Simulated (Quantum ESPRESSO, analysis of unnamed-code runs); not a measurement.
# Vibrations at C_P in AlP (F-43m) from displaced atoms (Quantum ESPRESSO)

Aim: the highest vibrational modes at C_P in AlP (F-43m), charge −1, from forces under small displacements. Model: a cell of 64 host atoms with 1 P taken out and 1 C put in.

Main program and level: Quantum ESPRESSO 7.5; Quantum ESPRESSO plane-wave DFT, PBE, GBRV 1.5 PBE potentials; relaxation and finite-displacement force constants of a defect supercell.

### 1. The starting structure

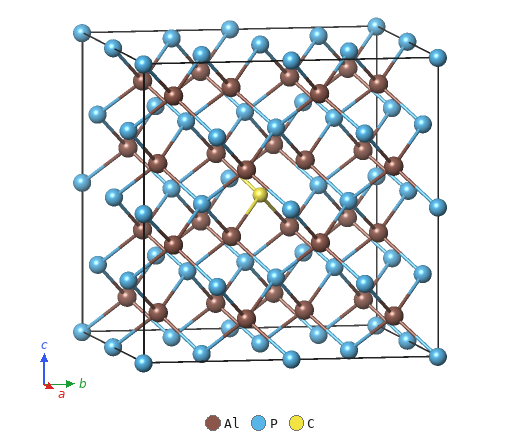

Start, viewed slightly off an axis; aluminium brown, phosphorus blue, carbon yellow. Bonds to atoms that aren't drawn are left out. Some periodic images of atoms are drawn too.

The cell holds 64 atoms: 32 Al, 31 P and 1 C. Its edges and angles: a = 11.011 Å, b = 11.011 Å, c = 11.011 Å, α = 90.0°, β = 90.0°, γ = 90.0°. It derives from AlP. Nearest the centre at fractional (0.375, 0.375, 0.375): C8 at 0.02 Å, Al34 at 2.36 Å, Al19 at 2.38 Å, Al57 at 2.39 Å, Al12 at 2.39 Å, P53 at 3.86 Å, P7 at 3.89 Å, P21 at 3.89 Å. The cell carries charge −1.

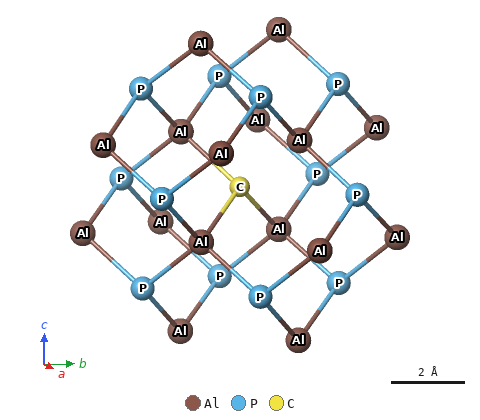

The atoms within 5 Å of the centre.

The host's cell was relaxed beforehand at this level; the supercell's shortest repeat is 11.0 Å, and it is sampled at the zone centre.

### 2. Relaxation

Harmonic modes want a structure without forces; the start is slightly displaced and has no symmetry.

Contents of pw.in:

```
&CONTROL
  calculation = 'relax'
  prefix = 'pwscf'
  outdir = './tmp'
  pseudo_dir = './pseudo'
  tprnfor = .true.
  disk_io = 'low'
  nstep = 90
  forc_conv_thr = 0.00047
  etot_conv_thr = 0.0001
/
&SYSTEM
  ibrav = 0
  nat = 64
  ntyp = 3
  ecutwfc = 45
  ecutrho = 360
  nbnd = 136
  occupations = 'smearing'
  smearing = 'fd'
  degauss = 0.00073499
  tot_charge = -1
  nosym = .true.
/
&ELECTRONS
  conv_thr = 6d-08
  electron_maxstep = 100
  mixing_beta = 0.5
/
&IONS
  ion_dynamics = 'bfgs'
/
ATOMIC_SPECIES
Al    26.9815 al_pbe_v1.uspp.F.UPF
P     30.9738 p_pbe_v1.5.uspp.F.UPF
C     12.0110 c_pbe_v1.2.uspp.F.UPF
CELL_PARAMETERS angstrom
  11.0114430712    0.0000000000    0.0000000000
   0.0000000000    0.0000000000  -11.0114430712
   0.0000000000   11.0114430712    0.0000000000
ATOMIC_POSITIONS crystal
Al     0.0000016757    0.0003734359    0.0004069569
Al    -0.0012131814    0.2513508401    0.2493806387
Al     0.2500819288    0.0006704932    0.2518256670
Al     0.2491547771    0.2495138416    0.0006672723
P      0.1251435973    0.1250398474    0.3737324985
P      0.1259471554    0.3756233730    0.1231688850
P      0.3724101177    0.1275088470    0.1232433668
C      0.3746797543    0.3746304785    0.3732734600
Al     0.0002135294    0.0034283786    0.4997453591
Al    -0.0007338178    0.2498456483    0.7499339311
Al     0.2479156196    0.0013329575    0.7493491953
Al     0.2488981863    0.2511000393    0.5014451766
P      0.1249556983    0.1257949918    0.8762047329
P      0.1248478375    0.3749131152    0.6251504764
P      0.3733312053    0.1231489845    0.6251037197
P      0.3728924497    0.3748374136    0.8761706677
Al    -0.0008738233    0.4989616351    0.0027250060
Al    -0.0016336945    0.7492144223    0.2501015074
Al     0.2497428374    0.5000906112    0.2509302735
Al     0.2509089375    0.7509204001    0.0019595832
P      0.1252767193    0.6248266325    0.3743688735
P      0.1233827807    0.8752672619    0.1242108642
P      0.3762243135    0.6268029351    0.1265600435
P      0.3739175229    0.8777141126    0.3758812243
Al    -0.0006309389    0.4982876700    0.4998674739
Al     0.0009391193    0.7505020812    0.7495542636
Al     0.2496591790    0.5005830638    0.7520753811
Al     0.2495863207    0.7501645158    0.5004803036
P      0.1247312556    0.6250156948    0.8734823963
P      0.1243957451    0.8741103503    0.6265885217
P      0.3749671111    0.6254629769    0.6259104815
P      0.3764332268    0.8742053053    0.8749926446
Al     0.4982415203    0.0022997042    0.0004722542
Al     0.4972274357    0.2512258987    0.2495852357
Al     0.7502234759    0.0011329893    0.2530578507
Al     0.7491500520    0.2493284078    0.0002798052
P      0.6247596963    0.1240430914    0.3747194777
P      0.6257082282    0.3751078623    0.1235919069
P      0.8750480684    0.1246460422    0.1235635607
P      0.8738312751    0.3747374378    0.3763241680
Al     0.5001216550    0.0001615726    0.4991948898
Al     0.4972786315    0.2495057326    0.7484587749
Al     0.7471004249    0.0023785663    0.7511532664
Al     0.7510308438    0.2489388433    0.4988482476
P      0.6251783843    0.1232983855    0.8729064938
P      0.6269639213    0.3753731340    0.6249103593
P      0.8747822261    0.1235034839    0.6236716287
P      0.8742604621    0.3760806437    0.8749302674
Al     0.4991471512    0.4982875960   -0.0017405418
Al     0.4997900989    0.7499818490    0.2513157970
Al     0.7490540701    0.5007631575    0.2495549830
Al     0.7500108420    0.7504085591   -0.0005111957
P      0.6231220790    0.6227468109    0.3739008989
P      0.6240856332    0.8745404876    0.1235640931
P      0.8769170133    0.6252840525    0.1230193001
P      0.8741390058    0.8739988687    0.3726011053
Al     0.4999680642    0.5010248132    0.5000973195
Al     0.5006195158    0.7501946655    0.7492653588
Al     0.7484903058    0.4981807128    0.7483434014
Al     0.7493092122    0.7500460300    0.5003973326
P      0.6243990635    0.6241416893    0.8743080458
P      0.6245887901    0.8749697294    0.6247937005
P      0.8766026623    0.6244788145    0.6259270052
P      0.8742322922    0.8737065320    0.8731174556
K_POINTS gamma
```

On the command line:

```bash
> OMP_NUM_THREADS=1 mpirun -n 4 pw.x -in pw.in > pw.out
```

The log of the run:

```text
[shortened: banners, details of potentials and solvers, and blank lines are left out]
     gamma-point specific algorithms are used
     bravais-lattice index     =            0
     lattice parameter (alat)  =      20.8086  a.u.
     unit-cell volume          =    9010.0938 (a.u.)^3
     number of atoms/cell      =           64
     number of atomic types    =            3
     number of electrons       =       256.00
     number of Kohn-Sham states=          136
     kinetic-energy cutoff     =      45.0000  Ry
     charge density cutoff     =     360.0000  Ry
     scf convergence threshold =      6.0E-08
     mixing beta               =       0.5000
     number of iterations used =            8  plain     mixing
     energy convergence thresh.=      1.0E-04
     force convergence thresh. =      4.7E-04
     Exchange-correlation= SLA  PW   PBE  PBE
                           (   1   4   3   4   0   0   0)
     nstep                     =           90
     crystal axes: (cart. coord. in units of alat)
               a(1) = (   1.000000   0.000000   0.000000 )
               a(2) = (   0.000000   0.000000  -1.000000 )
               a(3) = (   0.000000   1.000000   0.000000 )
     PseudoPot. # 1 for Al read from file:
     al_pbe_v1.uspp.F.UPF
     Pseudo is Ultrasoft + core correction, Zval =  3.0
[...]
PseudoPot. # 2 for P  read from file:
     p_pbe_v1.5.uspp.F.UPF
     Pseudo is Ultrasoft + core correction, Zval =  5.0
[...]
PseudoPot. # 3 for C  read from file:
     c_pbe_v1.2.uspp.F.UPF
     Pseudo is Ultrasoft + core correction, Zval =  4.0
     atomic species   valence    mass     pseudopotential
     Al                3.00    26.98150     Al( 1.00)
     P                 5.00    30.97380     P ( 1.00)
     C                 4.00    12.01100     C ( 1.00)
     No symmetry found
     site n.     atom                  positions (alat units)
         1        Al     tau(   1) = (   0.0000017   0.0004070  -0.0003734  )
         2        Al     tau(   2) = (  -0.0012132   0.2493806  -0.2513508  )
         3        Al     tau(   3) = (   0.2500819   0.2518257  -0.0006705  )
         4        Al     tau(   4) = (   0.2491548   0.0006673  -0.2495138  )
[...]
number of k points=     1  Fermi-Dirac smearing, width (Ry)=  0.0007
                       cart. coord. in units 2pi/alat
        k(    1) = (   0.0000000   0.0000000   0.0000000), wk =   2.0000000
     Dense  grid:   519643 G-vectors     FFT dimensions: ( 125, 125, 125)
     Smooth grid:   183911 G-vectors     FFT dimensions: (  90,  90,  90)
     starting charge     254.9161, renormalised to     256.0000
     Self-consistent Calculation
     iteration #  1     ecut=    45.00 Ry     beta= 0.50
     total energy              =    -708.26798031 Ry
     estimated scf accuracy    <       3.79541193 Ry
     iteration #  2     ecut=    45.00 Ry     beta= 0.50
     total energy              =    -707.23234066 Ry
     estimated scf accuracy    <       9.27232793 Ry
     iteration #  3     ecut=    45.00 Ry     beta= 0.50
     total energy              =    -709.12678804 Ry
     estimated scf accuracy    <       1.93353929 Ry
[...]
estimated scf accuracy    <       0.00006150 Ry
     iteration # 10     ecut=    45.00 Ry     beta= 0.50
     total energy              =    -709.15995194 Ry
     estimated scf accuracy    <       0.00002195 Ry
[... 118 further cycles ...]
     iteration #  7     ecut=    45.00 Ry     beta= 0.50
     total energy              =    -709.35599995 Ry
     estimated scf accuracy    <          1.0E-09 Ry
     iteration #  8     ecut=    45.00 Ry     beta= 0.50
     End of self-consistent calculation
          k = 0.0000 0.0000 0.0000 ( 22981 PWs)   bands (ev):
    -6.6114  -5.7838  -5.7495  -5.7493  -5.7492  -5.7405  -5.7404  -5.1441
    -5.1266  -5.1264  -5.1259  -5.1028  -5.1025  -5.1024  -5.0998  -5.0995
    -5.0818  -5.0816  -5.0813  -4.9849  -4.9419  -4.9415  -4.9413  -4.3826
    -4.3655  -4.3653  -4.3026  -4.2793  -4.2792  -4.2789  -4.2561  -4.2560
[...]
the Fermi energy is     5.7551 ev
!    total energy              =    -709.35599995 Ry
     estimated scf accuracy    <          1.8E-10 Ry
     smearing contrib. (-TS)   =       0.00000000 Ry
     internal energy E=F+TS    =    -709.35599995 Ry
     The total energy is F=E-TS. E is the sum of the following terms:
     one-electron contribution =     101.06063909 Ry
     hartree contribution      =      63.19712211 Ry
     xc contribution           =    -325.22989307 Ry
     ewald contribution        =    -548.38386808 Ry
     convergence has been achieved in   8 iterations
     Forces acting on atoms (cartesian axes, Ry/au):
     atom    1 type  1   force =     0.00060321    0.00053448   -0.00068072
     atom    2 type  1   force =    -0.00016461    0.00019446    0.00022765
     atom    3 type  1   force =     0.00001976    0.00007639    0.00030717
     atom    4 type  1   force =     0.00015255   -0.00014591    0.00009982
[...]
Total force =     0.003026     Total SCF correction =     0.000026
     Energy error            =      3.1E-05 Ry
     Gradient error          =      6.8E-04 Ry/Bohr
     number of scf cycles    =  14
     number of bfgs steps    =  13
     energy             old  =    -709.3559692909 Ry
     energy             new  =    -709.3559999535 Ry
     CASE: energy            _new < energy            _old
     new trust radius        =       0.0028733634 bohr
     new conv_thr            =       0.0000000006 Ry
ATOMIC_POSITIONS (crystal)
Al              -0.0004174170        0.0000285408        0.0000809791
Al               0.0014209289        0.2504434849        0.2497847735
Al               0.2495925759        0.0022803579        0.2501510230
Al               0.2494426040        0.2503082049        0.0018576159
[...]
Self-consistent Calculation
     iteration #  1     ecut=    45.00 Ry     beta= 0.50
     total energy              =    -709.35601254 Ry
     estimated scf accuracy    <       0.00000538 Ry
     iteration #  2     ecut=    45.00 Ry     beta= 0.50
     total energy              =    -709.35601327 Ry
     estimated scf accuracy    <       0.00000673 Ry
     iteration #  3     ecut=    45.00 Ry     beta= 0.50
     total energy              =    -709.35601442 Ry
     estimated scf accuracy    <       0.00000021 Ry
[...]
estimated scf accuracy    <       0.00000002 Ry
     iteration #  6     ecut=    45.00 Ry     beta= 0.50
     total energy              =    -709.35601453 Ry
     estimated scf accuracy    <          8.6E-09 Ry
     iteration #  7     ecut=    45.00 Ry     beta= 0.50
     total energy              =    -709.35601453 Ry
     estimated scf accuracy    <          2.5E-09 Ry
     iteration #  8     ecut=    45.00 Ry     beta= 0.50
     End of self-consistent calculation
          k = 0.0000 0.0000 0.0000 ( 22981 PWs)   bands (ev):
    -6.6113  -5.7822  -5.7494  -5.7494  -5.7491  -5.7415  -5.7413  -5.1415
    -5.1270  -5.1267  -5.1266  -5.1025  -5.1023  -5.1020  -5.1013  -5.1011
    -5.0820  -5.0818  -5.0817  -4.9858  -4.9412  -4.9409  -4.9405  -4.3822
    -4.3661  -4.3660  -4.3025  -4.2789  -4.2788  -4.2787  -4.2560  -4.2559
[...]
the Fermi energy is     5.7552 ev
!    total energy              =    -709.35601453 Ry
     estimated scf accuracy    <          8.7E-11 Ry
     smearing contrib. (-TS)   =       0.00000000 Ry
     internal energy E=F+TS    =    -709.35601453 Ry
     The total energy is F=E-TS. E is the sum of the following terms:
     one-electron contribution =     101.04995152 Ry
     hartree contribution      =      63.20256601 Ry
     xc contribution           =    -325.23015092 Ry
     ewald contribution        =    -548.37838115 Ry
     convergence has been achieved in   8 iterations
     Forces acting on atoms (cartesian axes, Ry/au):
     atom    1 type  1   force =     0.00039568    0.00026616   -0.00038539
     atom    2 type  1   force =    -0.00007256    0.00015043    0.00016778
     atom    3 type  1   force =     0.00001253    0.00001576    0.00029455
     atom    4 type  1   force =     0.00017008   -0.00013616    0.00005677
[...]
Total force =     0.002067     Total SCF correction =     0.000015
     Energy error            =      1.5E-05 Ry
     Gradient error          =      4.0E-04 Ry/Bohr
     bfgs converged in  15 scf cycles and  14 bfgs steps
     (criteria: energy <  1.0E-04 Ry, force <  4.7E-04 Ry/Bohr)
     End of BFGS Geometry Optimization
     Final energy             =    -709.3560145319 Ry
Begin final coordinates
ATOMIC_POSITIONS (crystal)
Al              -0.0004174170        0.0000285408        0.0000809791
Al               0.0014209289        0.2504434849        0.2497847735
Al               0.2495925759        0.0022803579        0.2501510230
Al               0.2494426040        0.2503082049        0.0018576159
[...]
End final coordinates
   JOB DONE.
```

The job ended after 13 min (4 MPI ranks of Arm Neoverse V1, shared host; peak memory 2.9 GiB).

The steps of the relaxation:

| step | energy less that of the first step (eV) |
| --- | --- |
| 0 | 0.0000 |
| 1 | -0.7747 |
| 2 | -1.4469 |
| 3 | -2.1473 |
| 4 | -2.4469 |
| 5 | -2.5202 |
| 6 | -2.5886 |
| 7 | -2.6356 |
| 8 | -2.6567 |
| 9 | -2.6612 |
| 10 | -2.6651 |
| 11 | -2.6663 |
| 12 | -2.6669 |
| 13 | -2.6673 |
| 14 | -2.6675 |

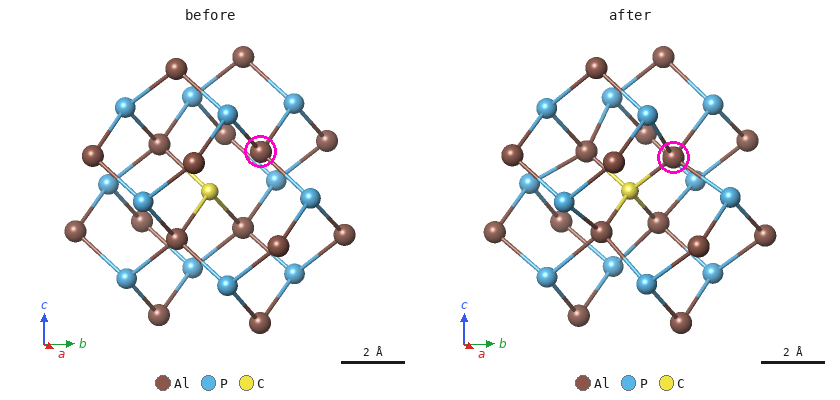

Before and after: the atoms that start within 5 Å of the centre. Al57, which moves most, is ringed if it is among them.

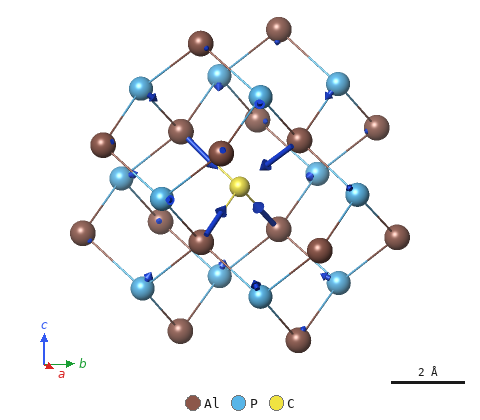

Displacements in the relaxation near the centre, exaggerated; the longest in the cell stands for 0.37 Å.

The atoms that moved most (Å):

| atom | dx | dy | dz | length |
| --- | --- | --- | --- | --- |
| Al57 | -0.211 | -0.209 | 0.218 | 0.368 |
| Al12 | 0.214 | -0.224 | -0.197 | 0.367 |
| Al19 | 0.207 | 0.197 | 0.206 | 0.352 |
| Al34 | -0.183 | 0.211 | -0.196 | 0.341 |
| P46 | -0.080 | -0.055 | -0.010 | 0.098 |
| P38 | -0.066 | 0.067 | 0.016 | 0.096 |
| P15 | -0.004 | -0.057 | -0.073 | 0.093 |
| P37 | -0.057 | -0.015 | -0.064 | 0.087 |

First to last step the energy falls by 2.668 eV; the largest move, 0.37 Å, is that of Al57 and 1 other atom alike.

### 3. Displaced atoms

Forces at +u and −u give one row of force constants by a central difference; the threshold is tighter, since small differences of forces are read.

5 atoms, the light atom and those nearest to it (C8, Al12, Al19, Al34 and Al57) are moved by ±0.015 Å along x, y and z, one at a time: 30 runs. The first:

Contents of pw.in:

```
&CONTROL
  calculation = 'scf'
  prefix = 'pwscf'
  outdir = './tmp'
  pseudo_dir = './pseudo'
  tprnfor = .true.
  disk_io = 'low'
/
&SYSTEM
  ibrav = 0
  nat = 64
  ntyp = 3
  ecutwfc = 45
  ecutrho = 360
  nbnd = 136
  occupations = 'smearing'
  smearing = 'fd'
  degauss = 0.00073499
  tot_charge = -1
  nosym = .true.
/
&ELECTRONS
  conv_thr = 1d-09
  electron_maxstep = 100
  mixing_beta = 0.5
  startingpot = 'file'
  startingwfc = 'file'
/
ATOMIC_SPECIES
Al    26.9815 al_pbe_v1.uspp.F.UPF
P     30.9738 p_pbe_v1.5.uspp.F.UPF
C     12.0110 c_pbe_v1.2.uspp.F.UPF
CELL_PARAMETERS angstrom
  11.0114430712    0.0000000000    0.0000000000
   0.0000000000    0.0000000000  -11.0114430712
   0.0000000000   11.0114430712    0.0000000000
ATOMIC_POSITIONS crystal
Al    -0.0004174170    0.0000285408    0.0000809791
Al     0.0014209289    0.2504434849    0.2497847735
[... 5 atom lines left out ...]
C      0.3759434150    0.3751873668    0.3750007466
[... 3 atom lines left out ...]
Al     0.2683288118    0.2690249979    0.4810798676
[... 6 atom lines left out ...]
Al     0.2685612322    0.4814031375    0.2688261838
[... 14 atom lines left out ...]
Al     0.4806266277    0.2690269330    0.2687187252
[... 11 atom lines left out ...]
P      0.6196875981    0.3762386110    0.6198812928
[... 10 atom lines left out ...]
Al     0.4808129730    0.4812681716    0.4811125814
[... 6 atom lines left out ...]
P      0.8744069114    0.8750471127    0.8747317829
K_POINTS gamma
```

The log of the run:

```text
[shortened: banners, details of potentials and solvers, and blank lines are left out]
[banner, memory and clock lines left out]
     gamma-point specific algorithms are used
     bravais-lattice index     =            0
     lattice parameter (alat)  =      20.8086  a.u.
     unit-cell volume          =    9010.0938 (a.u.)^3
     number of atoms/cell      =           64
     number of atomic types    =            3
     number of electrons       =       256.00
     number of Kohn-Sham states=          136
     kinetic-energy cutoff     =      45.0000  Ry
     charge density cutoff     =     360.0000  Ry
     scf convergence threshold =      1.0E-09
     mixing beta               =       0.5000
     number of iterations used =            8  plain     mixing
     Exchange-correlation= SLA  PW   PBE  PBE
                           (   1   4   3   4   0   0   0)
     crystal axes: (cart. coord. in units of alat)
               a(1) = (   1.000000   0.000000   0.000000 )
[...]
The initial density is read from file :
     ./tmp/pwscf.save/charge-density
     Self-consistent Calculation
     iteration #  1     ecut=    45.00 Ry     beta= 0.50
     total energy              =    -709.35355113 Ry
     estimated scf accuracy    <       0.00837600 Ry
     iteration #  2     ecut=    45.00 Ry     beta= 0.50
[...]
total energy              =    -709.35589931 Ry
     estimated scf accuracy    <          4.2E-09 Ry
     iteration # 11     ecut=    45.00 Ry     beta= 0.50
[...]
k = 0.0000 0.0000 0.0000 ( 22981 PWs)   bands (ev):
    -6.6113  -5.7822  -5.7495  -5.7494  -5.7490  -5.7415  -5.7413  -5.1417
[...]
the Fermi energy is     5.7552 ev
!    total energy              =    -709.35589931 Ry
     estimated scf accuracy    <          7.8E-10 Ry
[...]
convergence has been achieved in  11 iterations
     Forces acting on atoms (cartesian axes, Ry/au):
     atom    1 type  1   force =     0.00035989    0.00027538   -0.00039466
[...]
Total force =     0.009618     Total SCF correction =     0.000055
```

The job ended after 56 s (4 MPI ranks; peak memory 2.9 GiB; 3.7 min of CPU time).

Force on C8 when it is itself moved (eV/Å):

| move | Fx | Fy | Fz |
| --- | --- | --- | --- |
| −x | 0.2108 | -0.0037 | 0.0050 |
| +x | -0.2096 | -0.0042 | 0.0051 |
| −y | 0.0009 | 0.2064 | 0.0051 |
| +y | 0.0004 | -0.2143 | 0.0051 |
| −z | 0.0005 | -0.0039 | 0.2154 |
| +z | 0.0007 | -0.0040 | -0.2052 |

The 30 runs took 28 min together.

### 4. The modes

The force constants among the moved atoms are symmetrised, corrected on the diagonal by the sum over all atoms, weighted by the masses and diagonalised.

Frequencies (cm⁻¹): 228, 228, 228, 276, 276, 276, 313, 313, 314, 314, 314, 405, 609, 609, 609.

The highest, neighbours within 1.3 cm⁻¹ together:

| mode (cm⁻¹) | modes | mostly on | share |
| --- | --- | --- | --- |
| 609 | 3 | C8 | 0.83 |
| 405 | 1 | 4 Al atoms | 1.00 |
| 314 | 3 | 4 Al atoms | 0.99 |
| 313 | 2 | 4 Al atoms | 1.00 |
| 276 | 3 | 4 Al atoms | 1.00 |

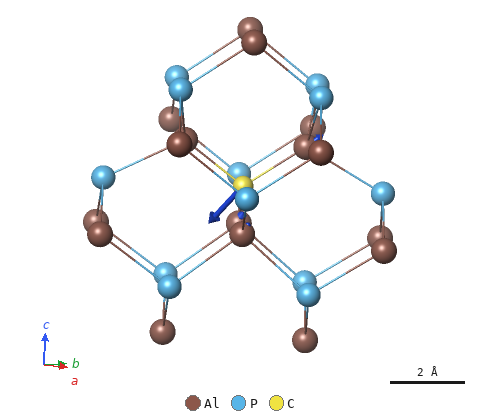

Displacements in the mode at 609 cm⁻¹; arrows are exaggerated.

With one mass changed (modes that lie mostly on that atom and can be followed):

| atom | new mass (u) | mode (cm⁻¹) | with the new mass (cm⁻¹) | old over new |
| --- | --- | --- | --- | --- |
| C8 | 13.003 | 610 | 590 | 1.033 |
| C8 | 13.003 | 609 | 590 | 1.033 |
| C8 | 13.003 | 609 | 589 | 1.033 |

### 5. Outcome

```json
{
 "atoms displaced": "5",
 "highest modes": "609 (3 modes), 405, 314 (3 modes), 313 (2 modes) cm⁻¹",
 "highest mode lies on": "C8, share 0.83"
}
```

The highest mode lies at 609 cm⁻¹, with a share of 0.83 on C8. In the relaxed cell the nearest neighbours of C8 are Al19 at 2.02 Å, Al57 at 2.02 Å and Al34 at 2.02 Å. A mass of 13.00 u on C8 moves the 610 cm⁻¹ mode to 590 cm⁻¹, a ratio of 1.033 against 1.040 for the atom alone on a fixed wall. The host's spectrum isn't part of this session; modes inside it are discrete here only because the other atoms are held. The runs told in this session's steps took 41 min of wall time together, on 4 MPI ranks. Limits: harmonic modes at zero temperature, one cell at the zone centre, and PBE's own bond lengths, which move frequencies by a few per cent; hydrogen in a bridge or a short hydrogen bond is strongly anharmonic, and modes on the outer displaced atoms depend on the cut.

[Logs are printed without paths, hosts, clocks, repeated set-up lines and the standing remarks that a program may print on its own settings, such as how far it seeks lower states.]

[Hosts, paths, dates, database ids (printed as entryN), source tags and the programs' standing remarks are cut or masked in the printed files.]
